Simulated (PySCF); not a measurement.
NMR shielding calculation of Si25H38

Si25H38, computed with GIAO KT3/pcSseg-1 NMR shielding, non-relativistic, gas phase (PySCF 2.14.0).

The geometry comes from this level: GFN2-xTB. Figures and captions count atoms from 1; the log counts them from 0 in places.

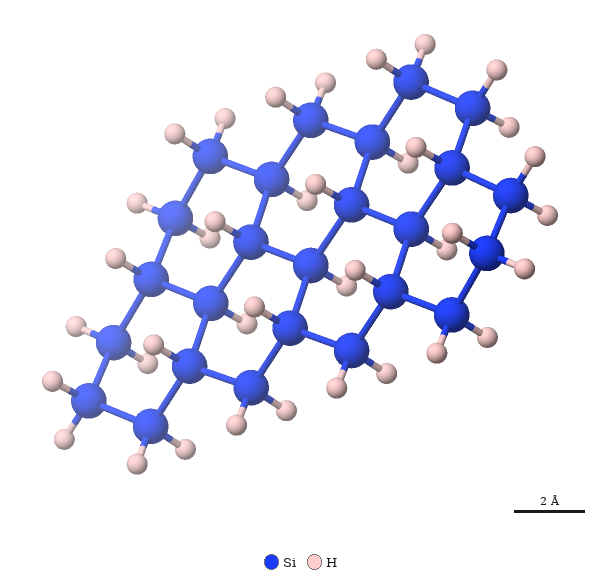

The input geometry (ball-and-stick view, seen at a tilt). Bond lengths as drawn: H–Si 1.47 to 1.49 Å and Si–Si 2.33 to 2.36 Å.

Results in brief

- outcome: converged
- total energy: −7318.252542 hartree
- HOMO: −6.35 eV
- LUMO: −2.62 eV
- dipole moment: 0.26 D
- isotropic shielding, Si: 460.2 to 472.6 ppm
- isotropic shielding, H: 27.7 to 28.2 ppm
- hardware: 4 CPU threads, shared host
- wall time: 32 s (CPU time 1.7 min)
- peak memory: 2 GiB

The input
```
{"job": {"kind": "nmr", "xc": "KT3", "basis": "pcSseg-1", "pop": false}, "charge": 0, "multiplicity": 1}
Si    -1.999805     3.184517    -0.235043
Si    -3.984525     4.257215     0.379410
Si    -5.899243     3.141516    -0.324672
Si    -5.972588     0.891580     0.296033
Si    -3.980076    -0.248178    -0.248762
Si    -1.997272     0.890276     0.311528
Si     5.900231     3.141124    -0.325202
Si     3.985513     4.257087     0.378701
Si     2.000592     3.184297    -0.234986
Si     1.997184     0.890496     0.311911
Si     3.980552    -0.248165    -0.248835
Si     5.973133     0.891121     0.297210
Si    -7.884208    -0.313232    -0.305611
Si    -7.901566    -2.528549     0.403010
Si    -5.976314    -3.626236    -0.301724
Si    -3.994917    -2.539241     0.305606
Si     0.000441     4.225680     0.370902
Si     0.000432    -0.228784    -0.236390
Si     0.000771    -2.519180     0.311492
Si     1.992050    -3.574624    -0.301791
Si     3.994691    -2.540064     0.304811
Si     7.884492    -0.313902    -0.305007
Si     5.976772    -3.627438    -0.300837
Si     7.901921    -2.528810     0.403469
Si    -1.992028    -3.574423    -0.301341
H     -2.005054     3.173461    -1.722523
H     -3.999309     4.326087     1.851325
H     -3.972996     5.674089    -0.024206
H     -5.938536     3.180417    -1.796827
H     -7.138590     3.837408     0.060201
H     -5.960674     0.891688     1.783757
H     -3.966119    -0.240348    -1.740089
H     -1.996511     0.879648     1.802725
H      5.939009     3.180192    -1.797324
H      7.139404     3.837740     0.058794
H      4.000118     4.326771     1.850517
H      3.973064     5.673835    -0.025387
H      2.005448     3.173393    -1.722492
H      1.996852     0.879881     1.803118
H      3.966046    -0.241318    -1.740393
H      5.960610     0.892186     1.785118
H     -7.934892    -0.308739    -1.778641
H     -9.108739     0.413522     0.067117
H     -7.934909    -2.551255     1.875134
H     -9.136822    -3.238615     0.032969
H     -5.995353    -3.696694    -1.773695
H     -5.948167    -5.043900     0.094123
H     -4.000188    -2.524141     1.793269
H      0.000308     4.309144     1.843295
H      0.000505     5.639481    -0.047803
H      0.000469    -0.218468    -1.727379
H      0.000460    -2.506598     1.798161
H      1.989515    -3.654023    -1.774259
H      1.988156    -4.988065     0.116996
H      4.000642    -2.524894     1.792414
H      7.935873    -0.308196    -1.777871
H      9.109661     0.411481     0.067611
H      5.996076    -3.696670    -1.773074
H      5.948653    -5.045190     0.095736
H      7.935936    -2.551371     1.875537
H      9.136529    -3.239265     0.032228
H     -1.988386    -3.656741    -1.773968
H     -1.988665    -4.987888     0.118585
```

The first line tells a small driver script what to run in PySCF; the rest is the geometry in Å.

Command:
```bash
OMP_NUM_THREADS=4 python <driver script> task.json out
```

What the program printed
```
start: PBE on a coarse grid of 61095 points
cycle   1  E = -7256.2017903869  dE =  7.745e-01  |g| = 4.311e-01  |ddm| = 7.847e+00
cycle   2  E = -7256.2374687430  dE = -3.568e-02  |g| = 2.576e-01  |ddm| = 8.941e-01
cycle   3  E = -7256.2511425254  dE = -1.367e-02  |g| = 1.166e-01  |ddm| = 5.805e-01
cycle   4  E = -7256.2568765902  dE = -5.734e-03  |g| = 2.604e-02  |ddm| = 3.189e-01
cycle   5  E = -7256.2571180157  dE = -2.414e-04  |g| = 1.135e-02  |ddm| = 7.709e-02
cycle   6  E = -7256.2571644936  dE = -4.648e-05  |g| = 2.779e-03  |ddm| = 2.460e-02
final grid: 458515 points
cycle   7  E = -7318.2329584279  dE = -1.355e-01  |g| = 6.000e-01  |ddm| = 1.510e+00
cycle   8  E = -7318.2468908490  dE = -1.393e-02  |g| = 2.824e-01  |ddm| = 6.900e-01
cycle   9  E = -7318.2520771063  dE = -5.186e-03  |g| = 3.311e-02  |ddm| = 2.884e-01
cycle  10  E = -7318.2525150531  dE = -4.379e-04  |g| = 7.956e-03  |ddm| = 7.486e-02
cycle  11  E = -7318.2525420855  dE = -2.703e-05  |g| = 2.167e-03  |ddm| = 2.194e-02
cycle  12  E = -7318.2525401693  dE =  1.916e-06  |g| = 7.823e-04  |ddm| = 6.277e-03
cycle  13  E = -7318.2525421134  dE = -1.944e-06  |g| = 3.253e-04  |ddm| = 2.546e-03
cycle  14  E = -7318.2525417094  dE =  4.040e-07  |g| = 8.094e-05  |ddm| = 8.407e-04
converged SCF energy = -7318.2525417094

GIAO shielding tensors (ppm)
atom      isotropic    diamagn.    paramagn.     s11        s22        s33       span
  0 Si     470.265     887.708    -417.443    437.064    483.897    489.834     52.770
  1 Si     466.905     884.265    -417.360    445.083    465.979    489.654     44.571
  2 Si     467.811     883.243    -415.432    446.189    467.249    489.996     43.807
  3 Si     471.585     886.406    -414.821    437.976    485.223    491.555     53.579
  4 Si     463.218     887.800    -424.582    419.331    483.820    486.505     67.174
  5 Si     460.259     888.219    -427.960    415.027    482.295    483.455     68.429
  6 Si     467.753     883.240    -415.487    446.114    467.083    490.061     43.947
  7 Si     466.903     884.268    -417.365    445.061    465.989    489.659     44.597
  8 Si     470.284     887.712    -417.428    437.079    483.855    489.920     52.841
  9 Si     460.216     888.220    -428.004    414.983    482.222    483.443     68.460
 10 Si     463.055     887.798    -424.743    419.158    483.711    486.296     67.138
 11 Si     471.478     886.394    -414.916    438.005    485.059    491.370     53.365
 12 Si     469.011     882.106    -413.095    444.683    469.916    492.434     47.751
 13 Si     472.607     882.164    -409.557    451.116    476.699    490.006     38.891
 14 Si     468.221     883.732    -415.512    444.932    467.426    492.305     47.373
 15 Si     470.317     887.529    -417.212    437.134    483.970    489.847     52.714
 16 Si     463.219     885.258    -422.039    431.503    469.117    489.035     57.532
 17 Si     460.890     888.557    -427.667    415.640    483.218    483.812     68.172
 18 Si     468.957     888.284    -419.327    434.391    482.826    489.653     55.262
 19 Si     463.222     885.859    -422.637    432.217    469.195    488.255     56.038
 20 Si     470.361     887.528    -417.167    437.027    484.025    490.032     53.005
 21 Si     469.083     882.095    -413.011    444.782    469.836    492.631     47.848
 22 Si     468.138     883.739    -415.601    444.785    467.570    492.058     47.273
 23 Si     472.609     882.163    -409.555    451.202    476.682    489.942     38.740
 24 Si     463.090     885.846    -422.756    432.122    468.832    488.317     56.195
 25 H       27.979      35.182      -7.203     25.473     27.487     30.978      5.505
 26 H       28.146      31.594      -3.448     25.199     26.651     32.586      7.387
 27 H       28.055      29.882      -1.827     22.908     26.345     34.912     12.004
 28 H       28.143      31.117      -2.974     25.508     26.321     32.601      7.093
 29 H       28.060      28.976      -0.916     22.931     26.078     35.170     12.239
 30 H       28.083      33.396      -5.313     25.728     27.047     31.473      5.745
 31 H       27.890      36.281      -8.391     26.220     27.469     29.981      3.761
 32 H       27.791      37.001      -9.210     26.186     27.619     29.568      3.382
 33 H       28.143      31.119      -2.976     25.510     26.320     32.601      7.091
 34 H       28.059      28.972      -0.913     22.932     26.076     35.170     12.238
 35 H       28.147      31.595      -3.449     25.199     26.652     32.589      7.390
 36 H       28.055      29.886      -1.830     22.909     26.346     34.912     12.003
 37 H       27.979      35.185      -7.205     25.473     27.489     30.976      5.503
 38 H       27.790      37.000      -9.209     26.185     27.617     29.568      3.383
 39 H       27.886      36.278      -8.392     26.220     27.462     29.974      3.754
 40 H       28.079      33.384      -5.305     25.723     27.042     31.471      5.748
 41 H       28.198      29.452      -1.254     25.273     26.543     32.778      7.505
 42 H       28.095      27.395       0.700     23.000     26.209     35.076     12.076
 43 H       28.172      29.632      -1.460     25.193     26.272     33.050      7.857
 44 H       28.013      26.609       1.404     23.497     24.993     35.549     12.052
 45 H       28.196      30.737      -2.540     25.043     26.789     32.757      7.714
 46 H       28.087      29.285      -1.198     22.979     26.496     34.785     11.806
 47 H       28.020      35.023      -7.004     25.322     27.564     31.173      5.851
 48 H       28.114      33.404      -5.289     24.556     27.744     32.044      7.488
 49 H       28.099      31.995      -3.896     22.348     27.367     34.580     12.232
 50 H       27.748      37.420      -9.672     26.082     27.835     29.328      3.247
 51 H       27.940      35.946      -8.006     25.291     27.767     30.761      5.470
 52 H       28.110      33.976      -5.866     24.478     27.883     31.968      7.491
 53 H       28.098      32.725      -4.626     22.300     27.536     34.459     12.159
 54 H       28.021      35.028      -7.007     25.323     27.568     31.172      5.849
 55 H       28.200      29.445      -1.245     25.273     26.545     32.782      7.509
 56 H       28.097      27.384       0.713     23.003     26.210     35.079     12.076
 57 H       28.192      30.740      -2.547     25.041     26.788     32.748      7.707
 58 H       28.082      29.289      -1.206     22.975     26.492     34.779     11.804
 59 H       28.172      29.628      -1.456     25.195     26.269     33.052      7.857
 60 H       28.014      26.608       1.406     23.497     24.996     35.549     12.051
 61 H       28.105      33.964      -5.858     24.468     27.878     31.969      7.501
 62 H       28.093      32.714      -4.621     22.300     27.532     34.448     12.148
```

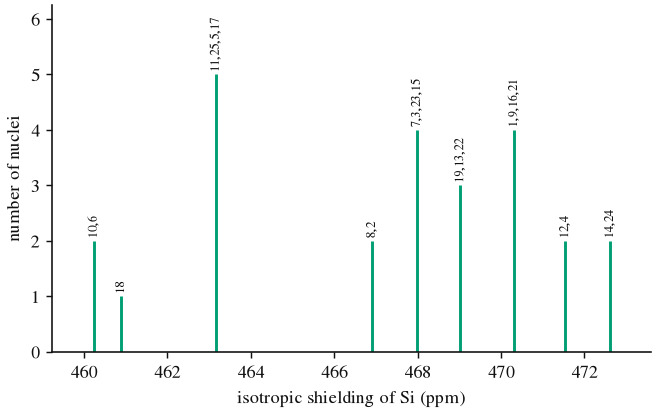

Isotropic shieldings of the silicon nuclei in this fixed geometry, labelled by atom number; shielding grows to the right, so chemical shift grows to the left. The least shielded is Si10 (460.2 ppm), the most shielded Si24 (472.6 ppm).

Hardware used: 4 threads of Intel Xeon Platinum 8488C. The machine was shared with other jobs.
